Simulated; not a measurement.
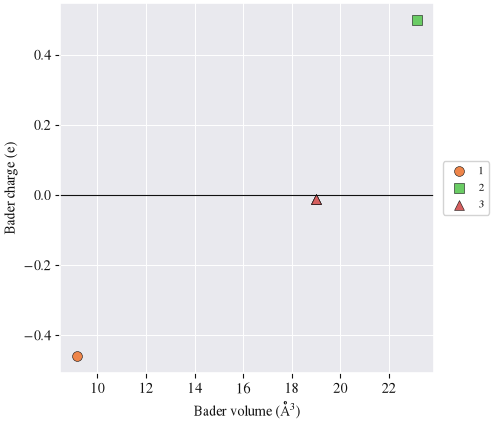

Bader charges of the atoms (positive: electrons lost), against the volumes of their basins.

Calculation on CsBRu₃, space group Pm-3m (No. 221), 5 atoms in the cell, a structure borrowed from another compound.

Method: DFT with r2SCAN, PAW plane waves, no spin polarisation, 8×8×8 k mesh, 500 eV cutoff.

**Which number is which element?**

1 is B; 2 is Cs; 3 is Ru. The Bader charges are Cs +0.50 e, Ru −0.01 e and B −0.46 e.

The structure was built from a prototype or by substitution, so it need not be a known phase. The cell is at −12 GPa in this functional.

The run behind this (5 atoms in its input) took 85 s of wall time on one thread (processor not recorded). The program was a development build.
